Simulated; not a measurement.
Consider PtBr2 (1T sheet).

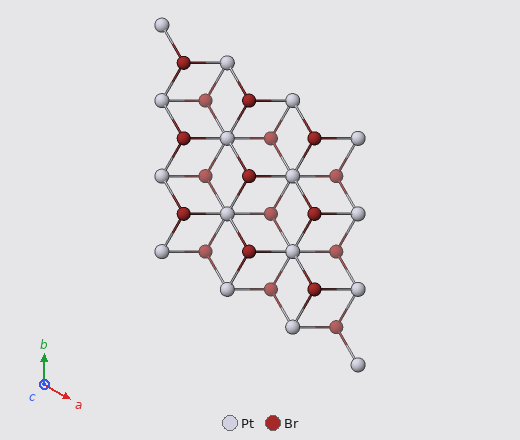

The structure (platinum light grey, bromine red). 3×3×1 cells are drawn. Some periodic images of atoms are drawn too.

The cell holds 3 atoms: 1 Pt and 2 Br. Cell: a = 3.796 Å, b = 3.796 Å, c = 30.324 Å, α = 90.0°, β = 90.0°, γ = 120.0°. Vacuum lies along c.

```xyz
3
Lattice="0.0000 -2.6843 2.6843 2.6843 0.0000 -2.6843 17.5074 17.5074 17.5074" Properties=species:S:1:pos:R:3
Pt    5.5604    5.5604    5.5604
Br    8.1630    5.4786    5.4786
Br    5.6422    2.9579    5.6422
```

The structure was relaxed with PBEsol. The structure was generated from a model, not taken from a measurement. The runs that relaxed it are not among those shown. The program's search for lower electronic states was switched off, so nothing shows that the state found is the lowest. Spin-orbit coupling is left out unless a run names it. PAW set soft_2, made with PBE.

A constrained-RPA run (non-magnetic PBEsol; Pt d + anion p, bands v10 to c1, 6×6×1 mesh, medium accuracy) builds 11 functions on bands 7.5 eV wide, with 20.0 electrons in the window. The bare on-site interaction is 15.5 eV and the bare J 0.61 eV.

Question: What U and J survive the screening?

On the Pt d shell, U = 6.01 eV (39 % of the bare value), U′ = 5.11 eV, J = 0.44 eV.

The parent state is non-magnetic and the interaction static (zero frequency); U depends on the window and the orbitals, so it belongs to this model alone. Spin-orbit coupling, which is strong for atoms this heavy, is left out. A window that holds the anion p bands defines a model with explicit ligands; its U belongs to that model and is not the U of DFT+U.

Measured cost: 6.8 min on 8 threads of Arm Neoverse V2, shared host (SCF and constrained RPA, PBEsol, PtBr2, 3 atoms, k-mesh 6×6×1, cutoff 420 eV, screening k-mesh 6×6×1).

[Paths, hosts, dates, memory and timing lines, banners, echoed tables and standing remarks are left out of the program output.]

[Logs are printed without paths, hosts, clocks, repeated set-up lines and the standing remarks that a program may print on its own settings, such as how far it seeks lower states.]

[Runs of the session that timed out or met a known fault of the program may be left out.]

[Hosts, paths, dates, database ids (printed as entryN), source tags and the programs' standing remarks are cut or masked in the printed files.]
